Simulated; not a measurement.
# Run report: SiHCl (charge +1), geometry relaxation

SiHCl, charge +1, multiplicity 2, computed with MP2/Sapporo-DZP, UHF.

The geometry comes from this level: PBE0-D4/def2-TZVP.

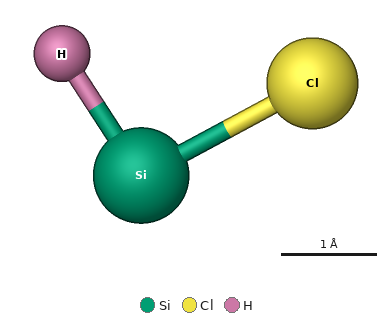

The starting structure (ball-and-stick view, seen at an oblique angle). Bond lengths as drawn: Cl–Si 2.08 Å and H–Si 1.53 Å.

### Input
```yaml
crystal:
  periodic: [false, false, false]
  atoms:
    - {symbol: Si, position_ang: [-0.548300, 0.570970, -0.233910]}
    - {symbol: Cl, position_ang: [1.275420, 0.352820, 0.736230]}
    - {symbol: H, position_ang: [-0.727130, -0.923790, -0.502320]}
basis:
  gaussian:
    orbitals: Sapporo-DZP.json
    fitting: {mean_field: def2-universal-jkfit}
total_charge: 1
magnetization:
  spin_polarized: true
  initial_magnetization: 1
correlation:
  method: mp2
relax: {}
output: {orbitals: {seedname: orbitals}}
```

Command:
```bash
dft run job.yaml --threads 1 --pin off --max-ram 3480MiB --events-out events.jsonl --progress --plain --runs-dir runs
```

### Log
```
The last accepted step is kept in runs//last_step.txt (removed where the run ends without a failure and the disk answers)
Functional definition: HF
  name "HF"
  exchange = exact_x
  correlation = 0
these checks for a lower state are left out or cut short: cluster_reference
274 factors; integrals over basis functions are off by at most 1.8e-1 eV
mean field evaluation 1: about -20368.5336 eV, gradient 1.8e1 eV
mean field evaluation 2: about -20370.6100 eV, gradient 1.1e1 eV
mean field evaluation 4: about -20371.4654 eV, gradient 6.5e-1 eV
mean field evaluation 8: about -20359.3994 eV, gradient 2.6e1 eV
mean field evaluation 16: about -20366.7702 eV, gradient 8.8e0 eV
mean field evaluation 32: about -20371.4702 eV, gradient 7.1e-1 eV
mean field evaluation 64: about -20368.9094 eV, gradient 5.3e-1 eV
mean field -20371.47964967 eV, -748.6380688406 hartree, gradient 7.8e-6 eV, S^2 0.772981; 8 other end points of the search recorded, 0 dependent functions left out
10 core orbitals not correlated: weight in the atoms' cores, before any rotation towards them, 1.000 or more for the frozen orbitals, at most 0.000 for the correlated occupied ones
reference -20371.47964967 eV, -748.6380688406 hartree; 6, 5 occupied and 25, 26 virtual orbitals, 274 factors
second order -5.42406934 eV of doubles, -0.00000000 eV of singles
the calculation of the forces begins
relax step   1: F+E_penalty+E_count = -20376.90371902 eV  Δ(F+E_penalty+E_count) = +0.000e0 eV  max|allowed force component| = 2.214e0 eV/Å  Δτ_max = 0.0000 Å  (366 SCF iters, accepted)
these checks for a lower state are left out or cut short: starts, cluster_reference, orbital_swaps, neighbouring_geometries, increment
274 factors; integrals over basis functions are off by at most 1.8e-1 eV
mean field -20371.88525023 eV, -748.6529743863 hartree, gradient 2.5e-6 eV, S^2 0.765816; 0 other end points of the search recorded, 0 dependent functions left out
10 core orbitals not correlated: weight in the atoms' cores, before any rotation towards them, 1.000 or more for the frozen orbitals, at most 0.000 for the correlated occupied ones
reference -20371.88525023 eV, -748.6529743863 hartree; 6, 5 occupied and 25, 26 virtual orbitals, 274 factors
second order -5.35397385 eV of doubles, -0.00000000 eV of singles
the calculation of the forces begins
relax step   2: F+E_penalty+E_count = -20377.23922409 eV  Δ(F+E_penalty+E_count) = -3.355e-1 eV  max|allowed force component| = 7.920e-1 eV/Å  Δτ_max = 0.1947 Å  (35 SCF iters, accepted)
these checks for a lower state are left out or cut short: starts, cluster_reference, orbital_swaps, neighbouring_geometries, increment
274 factors; integrals over basis functions are off by at most 1.8e-1 eV
mean field -20371.92661079 eV, -748.6544943588 hartree, gradient 6.3e-6 eV, S^2 0.763119; 0 other end points of the search recorded, 0 dependent functions left out
10 core orbitals not correlated: weight in the atoms' cores, before any rotation towards them, 1.000 or more for the frozen orbitals, at most 0.000 for the correlated occupied ones
reference -20371.92661079 eV, -748.6544943588 hartree; 6, 5 occupied and 25, 26 virtual orbitals, 274 factors
second order -5.33742971 eV of doubles, -0.00000000 eV of singles
the calculation of the forces begins
relax step   3: F+E_penalty+E_count = -20377.26404050 eV  Δ(F+E_penalty+E_count) = -2.482e-2 eV  max|allowed force component| = 2.894e-1 eV/Å  Δτ_max = 0.0387 Å  (31 SCF iters, accepted)
these checks for a lower state are left out or cut short: starts, cluster_reference, orbital_swaps, neighbouring_geometries, increment
274 factors; integrals over basis functions are off by at most 1.7e-1 eV
mean field -20371.93120670 eV, -748.6546632553 hartree, gradient 2.3e-6 eV, S^2 0.762128; 0 other end points of the search recorded, 0 dependent functions left out
10 core orbitals not correlated: weight in the atoms' cores, before any rotation towards them, 1.000 or more for the frozen orbitals, at most 0.000 for the correlated occupied ones
reference -20371.93120670 eV, -748.6546632553 hartree; 6, 5 occupied and 25, 26 virtual orbitals, 274 factors
second order -5.33630472 eV of doubles, -0.00000000 eV of singles
the calculation of the forces begins
relax step   4: F+E_penalty+E_count = -20377.26751142 eV  Δ(F+E_penalty+E_count) = -3.471e-3 eV  max|allowed force component| = 2.419e-2 eV/Å  Δτ_max = 0.0108 Å  (29 SCF iters, accepted)
these checks for a lower state are left out or cut short: starts, cluster_reference, orbital_swaps, neighbouring_geometries, increment
274 factors; integrals over basis functions are off by at most 1.7e-1 eV
mean field -20371.93137978 eV, -748.6546696157 hartree, gradient 1.4e-6 eV, S^2 0.762184; 0 other end points of the search recorded, 0 dependent functions left out
10 core orbitals not correlated: weight in the atoms' cores, before any rotation towards them, 1.000 or more for the frozen orbitals, at most 0.000 for the correlated occupied ones
reference -20371.93137978 eV, -748.6546696157 hartree; 6, 5 occupied and 25, 26 virtual orbitals, 274 factors
second order -5.33617982 eV of doubles, -0.00000000 eV of singles
the calculation of the forces begins
relax step   5: F+E_penalty+E_count = -20377.26755960 eV  Δ(F+E_penalty+E_count) = -4.818e-5 eV  max|allowed force component| = 1.755e-3 eV/Å  Δτ_max = 0.0021 Å  (29 SCF iters, accepted)
these checks for a lower state are left out or cut short: cluster_reference
274 factors; integrals over basis functions are off by at most 1.7e-1 eV
mean field evaluation 96: about -20371.9213 eV, gradient 5.6e-1 eV
```

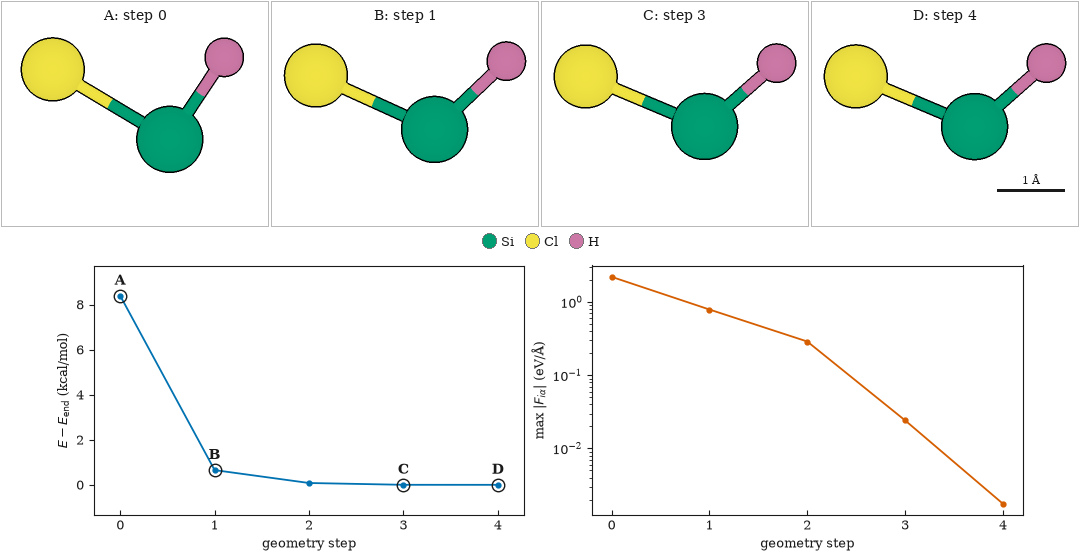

Frames of the relaxation (ball-and-stick view, seen at a tilt) above the curves, on which the letters mark them (the first geometry is step 0 here and step 1 in the log).

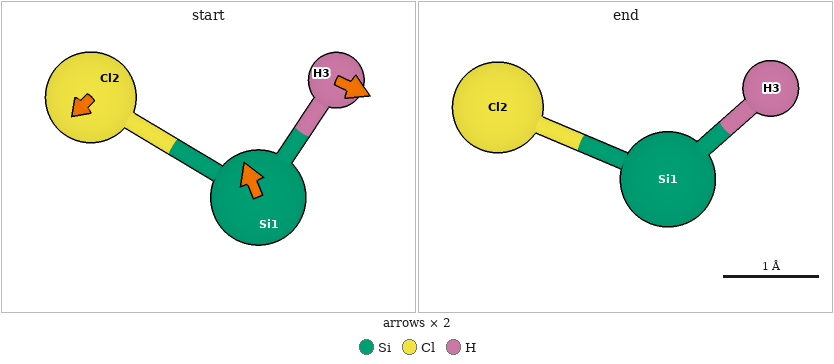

Before (left) and after (right) the relaxation, at one scale (ball-and-stick view, seen at a tilt). The orange arrows give the displacements, magnified 2 times. After 4 geometry steps the energy has fallen by 8.39 kcal/mol. Largest force component: 2.2 eV/Å at the start, 0.0018 eV/Å at the end. The largest moves after the best rigid fit, 0.21 Å, are those of Si1 and H3. By element the largest moves are Si 0.21 Å, H 0.21 Å, Cl 0.15 Å. Distances before and after: Si1–Cl2 2.077 → 1.976 Å, Si1–H3 1.529 → 1.500 Å. Among the angles that change: Cl2–Si1–H3 94.7° → 117.3°. (Atoms are counted from 1 in the order of the input.)

```
mean field -20371.93137978 eV, -748.6546696157 hartree, gradient 1.4e-6 eV, S^2 0.762184; 1 other end points of the search recorded, 0 dependent functions left out
10 core orbitals not correlated: weight in the atoms' cores, before any rotation towards them, 1.000 or more for the frozen orbitals, at most 0.000 for the correlated occupied ones
reference -20371.93137978 eV, -748.6546696157 hartree; 6, 5 occupied and 25, 26 virtual orbitals, 274 factors
second order -5.33617982 eV of doubles, -0.00000000 eV of singles
the calculation of the forces begins
Total energy: -20377.26755960 eV, -748.8507706073 hartree
Atom 0 at    -0.411509     0.426394    -0.175797 Å, force    -0.001755     0.000981    -0.000845 eV/Å
Atom 1 at     1.318211     0.497797     0.776147 Å, force     0.000660    -0.000862     0.000261 eV/Å
Atom 2 at    -0.906711    -0.924192    -0.600351 Å, force     0.001095    -0.000119     0.000584 eV/Å
Dipole moment:    -0.684236    -0.088546    -0.383458 e Å
Checks for a lower state left out: cluster_reference
```

### Trajectory as extended XYZ (Å, eV, eV/Å), 5 frames, from step=1 to step=5
```
3
Properties=species:S:1:pos:R:3:forces:R:3 step=1 energy=-20376.90372
Si   -0.5483    0.5710   -0.2339    2.2139  -1.1972   1.0711
Cl    1.2754    0.3528    0.7362   -1.5045   0.8003  -0.7294
H    -0.7271   -0.9238   -0.5023   -0.7094   0.3969  -0.3417
3
Properties=species:S:1:pos:R:3:forces:R:3 step=2 energy=-20377.23922
Si   -0.4275    0.4667   -0.1799    0.2819  -0.7920   0.0633
Cl    1.3229    0.4823    0.7769   -0.3905   0.0950  -0.2022
H    -0.8954   -0.9490   -0.5970    0.1086   0.6970   0.1389
3
Properties=species:S:1:pos:R:3:forces:R:3 step=3 energy=-20377.26404
Si   -0.4074    0.4344   -0.1726   -0.2439  -0.2894  -0.1661
Cl    1.3176    0.4983    0.7759    0.1466   0.0098   0.0811
H    -0.9103   -0.9327   -0.6033    0.0973   0.2796   0.0851
3
Properties=species:S:1:pos:R:3:forces:R:3 step=4 energy=-20377.26751
Si   -0.4110    0.4247   -0.1757    0.0198   0.0227   0.0134
Cl    1.3194    0.4993    0.7770   -0.0242  -0.0085  -0.0142
H    -0.9084   -0.9240   -0.6013    0.0044  -0.0142   0.0008
3
Properties=species:S:1:pos:R:3:forces:R:3 step=5 energy=-20377.26756
Si   -0.4115    0.4264   -0.1758   -0.0018   0.0010  -0.0008
Cl    1.3182    0.4978    0.7761    0.0007  -0.0009   0.0003
H    -0.9067   -0.9242   -0.6004    0.0011  -0.0001   0.0006
```

### Results in brief

```json
{"quantity": "outcome", "value": "converged"}
{"quantity": "total energy", "value": "−748.850771 hartree"}
{"quantity": "SCF energy", "value": "−748.654670 hartree"}
{"quantity": "MP2 energy", "value": "−748.850771 hartree"}
{"quantity": "correlation energy", "value": "−0.196101 hartree"}
{"quantity": "basis functions", "value": "41"}
{"quantity": "largest force", "value": "0.002 eV/Å"}
{"quantity": "⟨S²⟩", "value": "0.762"}
{"quantity": "SCF solution under orbital rotations", "value": "stable"}
{"quantity": "HOMO of the SCF reference (either spin)", "value": "−17.77 eV"}
{"quantity": "LUMO of the SCF reference (either spin)", "value": "−6.86 eV"}
{"quantity": "hardware", "value": "1 thread of Intel Xeon (Granite Rapids), 16 GiB of memory available, shared host"}
{"quantity": "wall time", "value": "1.9 s"}
{"quantity": "peak memory", "value": "0.2 GiB"}
```
